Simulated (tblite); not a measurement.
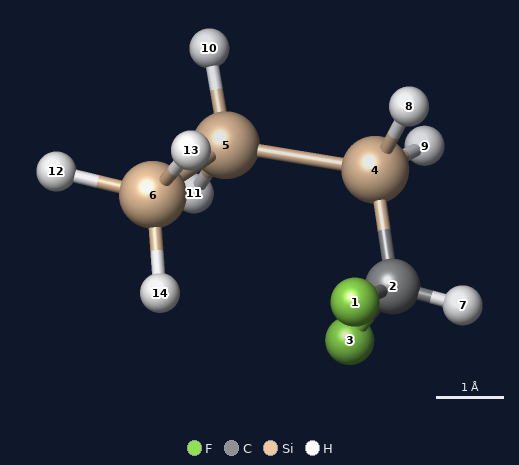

*The input geometry (ball-and-stick view, seen at a tilt; atoms are numbered from 1 in the order of the input).*

CH8F2Si3: geometry relaxation

- system: CH8F2Si3
- method: GFN2-xTB geometry optimisation, gas phase (tblite 0.8.0)

It belongs to a series of runs on one base structure; here: H on Si replaced by CHF2.

## Log
```
step      E/eV     max force
  0    -566.83430    3.626
  1    -567.00608    1.460
  2    -567.07947    0.486
  3    -567.10604    0.491
  4    -567.12583    0.351
  5    -567.13771    0.323
  6    -567.14774    0.264
  7    -567.15843    0.249
  8    -567.17086    0.290
  9    -567.18290    0.278
 10    -567.19000    0.168
 11    -567.19291    0.125
 12    -567.19488    0.116
 13    -567.19684    0.132
 14    -567.19840    0.131
 15    -567.19934    0.090
 16    -567.19989    0.069
 17    -567.20047    0.081
 18    -567.20115    0.098
 19    -567.20174    0.085
 20    -567.20213    0.049
 21    -567.20242    0.040
 22    -567.20271    0.054
 23    -567.20313    0.077
 24    -567.20365    0.073
 25    -567.20415    0.059
 26    -567.20455    0.047
 27    -567.20486    0.043
 28    -567.20513    0.046
 29    -567.20541    0.047
 30    -567.20576    0.046
 31    -567.20621    0.065
 32    -567.20673    0.075
 33    -567.20718    0.048
 34    -567.20746    0.036
 35    -567.20763    0.036
 36    -567.20779    0.047
 37    -567.20795    0.045
 38    -567.20811    0.031
 39    -567.20825    0.033
 40    -567.20839    0.032
 41    -567.20854    0.031
 42    -567.20866    0.031
 43    -567.20873    0.020
 44    -567.20877    0.015
 45    -567.20882    0.017
 46    -567.20888    0.028
 47    -567.20899    0.036
 48    -567.20912    0.046
 49    -567.20923    0.036
 50    -567.20930    0.017
 51    -567.20933    0.017
 52    -567.20939    0.024
 53    -567.20950    0.046
 54    -567.20966    0.060
 55    -567.20981    0.047
 56    -567.20988    0.021
 57    -567.20992    0.021
 58    -567.20996    0.023
 59    -567.21004    0.041
 60    -567.21017    0.057
 61    -567.21031    0.050
 62    -567.21039    0.024
 63    -567.21042    0.017
 64    -567.21046    0.019
 65    -567.21055    0.040
 66    -567.21070    0.059
 67    -567.21088    0.056
 68    -567.21099    0.028
 69    -567.21104    0.014
 70    -567.21107    0.014
 71    -567.21111    0.028
 72    -567.21119    0.037
 73    -567.21128    0.030
 74    -567.21133    0.014
 75    -567.21136    0.011
 76    -567.21138    0.014
 77    -567.21141    0.019
 78    -567.21145    0.015
 79    -567.21149    0.018
 80    -567.21152    0.019
 81    -567.21156    0.022
 82    -567.21162    0.029
 83    -567.21169    0.024
 84    -567.21175    0.021
 85    -567.21181    0.026
 86    -567.21191    0.026
 87    -567.21209    0.042
 88    -567.21244    0.053
 89    -567.21291    0.053
 90    -567.21322    0.045
 91    -567.21340    0.037
 92    -567.21362    0.045
 93    -567.21382    0.029
 94    -567.21400    0.027
 95    -567.21413    0.027
 96    -567.21434    0.037
 97    -567.21459    0.043
 98    -567.21495    0.038
 99    -567.21530    0.037
100    -567.21553    0.024
101    -567.21561    0.020
102    -567.21565    0.018
103    -567.21568    0.017
104    -567.21573    0.018
105    -567.21582    0.023
106    -567.21600    0.032
107    -567.21621    0.034
108    -567.21638    0.024
109    -567.21647    0.016
110    -567.21650    0.015
111    -567.21654    0.014
112    -567.21660    0.018
113    -567.21668    0.022
114    -567.21678    0.021
115    -567.21685    0.023
116    -567.21691    0.014
117    -567.21697    0.015
118    -567.21706    0.021
119    -567.21711    0.022
120    -567.21723    0.021
121    -567.21731    0.024
122    -567.21745    0.038
123    -567.21762    0.045
124    -567.21781    0.036
125    -567.21794    0.026
126    -567.21800    0.023
127    -567.21805    0.025
128    -567.21815    0.030
129    -567.21833    0.034
130    -567.21846    0.040
131    -567.21870    0.047
132    -567.21882    0.031
133    -567.21902    0.020
134    -567.21906    0.017
135    -567.21909    0.010
```

## Trajectory as extended XYZ (Å, eV, eV/Å), 7 of the 136 frames kept, from step=0 to step=135
```
14
Properties=species:S:1:pos:R:3:forces:R:3 step=0 energy=-566.83430
F    -1.0581    1.5084   -1.1620   -0.0290   0.2270  -0.2640
C    -1.8877    0.6474   -0.5163   -0.6280   0.4940  -0.9290
F    -2.0238   -0.4328   -1.3257   -0.1840  -0.0840  -0.2810
Si   -1.1256    0.1414    1.0670    1.1080  -1.0360   3.2930
Si    0.7482   -1.1098    0.6397    0.1920  -0.4590  -0.1230
Si    2.0594    0.1197   -0.7901    0.5420   0.2000  -0.3220
H    -2.8578    1.1243   -0.3936   -0.3340   0.1770  -0.4110
H    -0.7572    1.3159    1.9235   -0.4000  -0.2230  -0.5250
H    -2.0644   -0.6806    1.9010   -0.0090   0.5160  -0.4720
H     1.4705   -1.3931    1.9098   -0.2680  -0.0330  -0.2530
H     0.3866   -2.4268    0.0302    0.1170   0.2970   0.2900
H     3.3694   -0.5595   -0.9908   -0.2970   0.2850  -0.0310
H     2.3202    1.4665   -0.1983   -0.0450  -0.3860  -0.2730
H     1.4195    0.2786   -2.1165    0.2360   0.0260   0.3020
14
Properties=species:S:1:pos:R:3:forces:R:3 step=22 energy=-567.20271
F    -1.0513    1.4985   -1.0989   -0.0070  -0.0180   0.0180
C    -1.8987    0.6319   -0.4641   -0.0030   0.0040   0.0330
F    -2.0444   -0.4255   -1.3189    0.0170   0.0080   0.0330
Si   -1.1154    0.0583    1.2200   -0.0460   0.0150  -0.0250
Si    0.7938   -1.1144    0.6193    0.0370   0.0000  -0.0210
Si    2.1344    0.1126   -0.8378    0.0170  -0.0040  -0.0080
H    -2.8757    1.1284   -0.4073    0.0050   0.0080  -0.0170
H    -0.9071    1.3456    1.8985   -0.0210  -0.0350  -0.0030
H    -2.2577   -0.5720    1.8959    0.0180   0.0010  -0.0080
H     1.4835   -1.4593    1.8777   -0.0060   0.0120  -0.0120
H     0.4035   -2.4271    0.0748   -0.0040   0.0330   0.0030
H     3.4481   -0.4984   -1.0698   -0.0110  -0.0170   0.0200
H     2.3785    1.4408   -0.2651    0.0030  -0.0050  -0.0200
H     1.5077    0.2802   -2.1465    0.0020  -0.0020   0.0050
14
Properties=species:S:1:pos:R:3:forces:R:3 step=45 energy=-567.20882
F    -1.0358    1.4898   -1.0671    0.0030  -0.0020  -0.0010
C    -1.9058    0.6379   -0.4423   -0.0080   0.0050  -0.0070
F    -2.0429   -0.4268   -1.2889    0.0010   0.0050  -0.0080
Si   -1.1440    0.0539    1.2430    0.0080  -0.0050  -0.0080
Si    0.7901   -1.0622    0.6104    0.0070   0.0040   0.0000
Si    2.1565    0.1147   -0.8619   -0.0010  -0.0150   0.0070
H    -2.8777    1.1452   -0.4145   -0.0100   0.0060   0.0130
H    -0.9979    1.3218    1.9669    0.0010   0.0090   0.0070
H    -2.2702   -0.6372    1.8816   -0.0080  -0.0110  -0.0050
H     1.4860   -1.4164    1.8624    0.0030   0.0060  -0.0020
H     0.3904   -2.3680    0.0570    0.0040   0.0040   0.0060
H     3.4476   -0.5596   -1.0345    0.0160  -0.0050  -0.0040
H     2.4423    1.4563   -0.3463   -0.0090   0.0020   0.0020
H     1.5608    0.2501   -2.1881   -0.0070  -0.0030   0.0000
14
Properties=species:S:1:pos:R:3:forces:R:3 step=68 energy=-567.21099
F    -1.0454    1.5322   -1.0431    0.0060   0.0030  -0.0050
C    -1.9228    0.6740   -0.4376    0.0070   0.0080   0.0000
F    -2.0876   -0.3583   -1.3181    0.0090   0.0030   0.0100
Si   -1.1580    0.0292    1.2246    0.0030  -0.0110   0.0020
Si    0.8089   -1.0476    0.6216   -0.0060   0.0270  -0.0010
Si    2.1756    0.0907   -0.8793   -0.0110  -0.0060   0.0050
H    -2.8860    1.1966   -0.3795    0.0050  -0.0030   0.0030
H    -1.0504    1.2636    2.0122    0.0020   0.0020  -0.0110
H    -2.2772   -0.7159    1.8131   -0.0120  -0.0100   0.0000
H     1.5032   -1.3345    1.8911    0.0060  -0.0030   0.0040
H     0.4417   -2.3834    0.1204    0.0050  -0.0050  -0.0030
H     3.4739   -0.5762   -1.0323   -0.0060  -0.0040  -0.0030
H     2.4509    1.4507   -0.4089   -0.0090   0.0010   0.0050
H     1.5724    0.1783   -2.2065    0.0000  -0.0020  -0.0070
14
Properties=species:S:1:pos:R:3:forces:R:3 step=90 energy=-567.21322
F    -0.9414    1.6019   -0.9512    0.0100   0.0080   0.0090
C    -1.8682    0.7410   -0.4284    0.0110   0.0040   0.0140
F    -2.0317   -0.2320   -1.3731    0.0060  -0.0220  -0.0130
Si   -1.1943   -0.0324    1.2202    0.0080  -0.0110  -0.0040
Si    0.8246   -1.0370    0.6633    0.0040   0.0360  -0.0250
Si    2.1178    0.0588   -0.9291   -0.0020  -0.0120   0.0140
H    -2.8153    1.2925   -0.3755    0.0010  -0.0060   0.0100
H    -1.1602    1.1331    2.1117    0.0160   0.0160  -0.0040
H    -2.3368   -0.8319    1.6766   -0.0120  -0.0180  -0.0110
H     1.5668   -1.1831    1.9281   -0.0110  -0.0060   0.0430
H     0.5512   -2.4294    0.2703   -0.0310  -0.0170  -0.0010
H     3.4355   -0.5763   -1.0467    0.0040   0.0030  -0.0170
H     2.3441    1.4486   -0.5332    0.0060   0.0320  -0.0040
H     1.5073    0.0458   -2.2551   -0.0090  -0.0070  -0.0120
14
Properties=species:S:1:pos:R:3:forces:R:3 step=112 energy=-567.21660
F    -0.8353    1.6765   -0.8309   -0.0070   0.0110   0.0050
C    -1.7935    0.7922   -0.4138   -0.0020   0.0030  -0.0010
F    -1.9061   -0.1227   -1.4224    0.0060  -0.0020  -0.0090
Si   -1.2182   -0.0847    1.2181   -0.0100  -0.0080   0.0090
Si    0.8433   -1.0220    0.7094    0.0120   0.0060   0.0120
Si    2.0591    0.0346   -0.9698    0.0100   0.0010   0.0100
H    -2.7399    1.3458   -0.3799   -0.0070  -0.0030  -0.0060
H    -1.2572    1.0188    2.1854    0.0010   0.0040   0.0020
H    -2.3774   -0.9286    1.5344    0.0080   0.0040  -0.0020
H     1.5760   -1.0745    1.9894    0.0040  -0.0010  -0.0080
H     0.6119   -2.4436    0.3975   -0.0070  -0.0110   0.0000
H     3.3995   -0.5497   -1.1012   -0.0090  -0.0070  -0.0050
H     2.2396    1.4561   -0.6725   -0.0030  -0.0010  -0.0030
H     1.3975   -0.0985   -2.2659    0.0040   0.0030  -0.0030
14
Properties=species:S:1:pos:R:3:forces:R:3 step=135 energy=-567.21909
F    -0.8556    1.8310   -0.6660    0.0000   0.0010   0.0010
C    -1.7584    0.8390   -0.3970   -0.0040   0.0000  -0.0050
F    -1.7053   -0.0018   -1.4744   -0.0020   0.0020  -0.0020
Si   -1.2351   -0.1120    1.2112   -0.0030  -0.0020   0.0070
Si    0.8540   -1.0060    0.7399    0.0060  -0.0040  -0.0030
Si    2.0217   -0.0083   -1.0072    0.0000  -0.0010  -0.0070
H    -2.7520    1.3043   -0.4073    0.0050  -0.0020  -0.0010
H    -1.3406    0.9384    2.2303   -0.0050   0.0040   0.0050
H    -2.3836   -0.9989    1.4304   -0.0080  -0.0010   0.0030
H     1.6060   -0.9692    2.0084    0.0000   0.0000   0.0020
H     0.6570   -2.4495    0.5100    0.0010   0.0020   0.0020
H     3.3615   -0.5929   -1.1392   -0.0010   0.0030  -0.0090
H     2.1948    1.4264   -0.7777    0.0030  -0.0030   0.0030
H     1.3350   -0.2008   -2.2833    0.0060   0.0010   0.0050
```

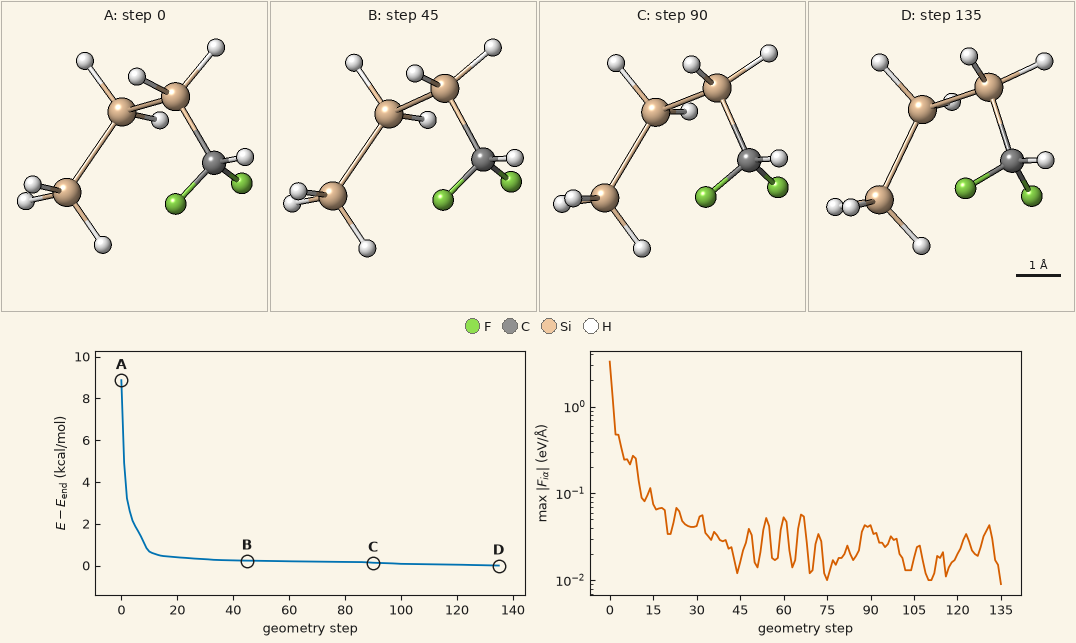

*Frames of the relaxation (ball-and-stick view, seen at a tilt) above the curves, on which the letters mark them (steps are counted from 0).*

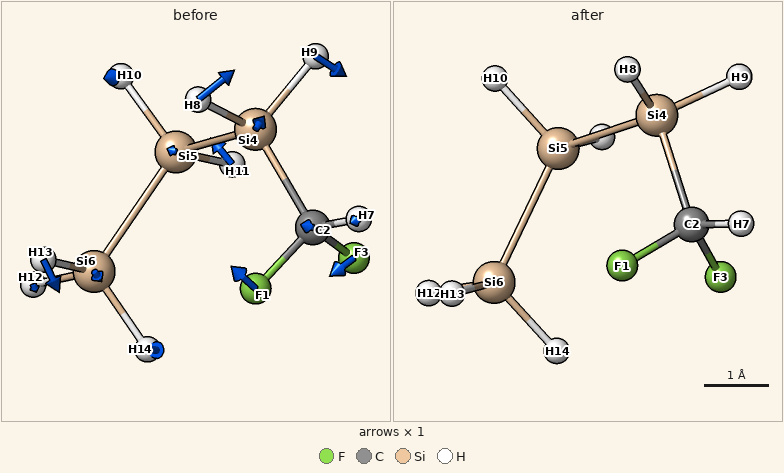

*Before (left) and after (right) the relaxation, at one scale (ball-and-stick view, seen at a tilt). The blue arrows give the displacements, at true length.*

The atom that moves furthest after the best rigid fit is H8 (0.76 Å). Largest moves by element: H 0.76 Å, F 0.62 Å, Si 0.31 Å, C 0.26 Å. Among the contacts that change: C2–Si4 1.829 → 1.940 Å, Si4–H8 1.500 → 1.467 Å, Si6–H13 1.494 → 1.463 Å, Si5–Si6 2.297 → 2.326 Å. Among the angles that change: Si5–Si4–H9 108.4° → 120.1°, C2–Si4–H8 112.3° → 101.9°, Si5–Si4–H8 109.5° → 118.8°. The energy falls by 8.87 kcal/mol in 135 geometry steps. Largest force component: 3.3 eV/Å at the start, 0.009 eV/Å at the end. (Atoms are counted from 1 in the order of the input.)

The run was set up as follows.

## The input
```
{"job": {"kind": "relax", "xc": "GFN2-xTB", "basis": "xTB"}, "charge": 0, "multiplicity": 1}
F     -1.058100     1.508400    -1.162000
C     -1.887700     0.647400    -0.516300
F     -2.023800    -0.432800    -1.325700
Si    -1.125600     0.141400     1.067000
Si     0.748200    -1.109800     0.639700
Si     2.059400     0.119700    -0.790100
H     -2.857800     1.124300    -0.393600
H     -0.757200     1.315900     1.923500
H     -2.064400    -0.680600     1.901000
H      1.470500    -1.393100     1.909800
H      0.386600    -2.426800     0.030200
H      3.369400    -0.559500    -0.990800
H      2.320200     1.466500    -0.198300
H      1.419500     0.278600    -2.116500
```

The first line tells a small driver script what to run in tblite; the rest is the geometry in Å.

Launch command:
```bash
OMP_NUM_THREADS=1 python <driver script> task.json out
```

## Key numbers

```json
{"quantity": "outcome", "value": "converged"}
{"quantity": "total energy", "value": "−567.2191 eV"}
{"quantity": "hardware", "value": "1 CPU thread, shared host"}
{"quantity": "wall time", "value": "0.77 s"}
{"quantity": "peak memory", "value": "0.18 GiB"}
```

Hardware: one thread of Arm Neoverse V2. The machine was shared with other jobs.
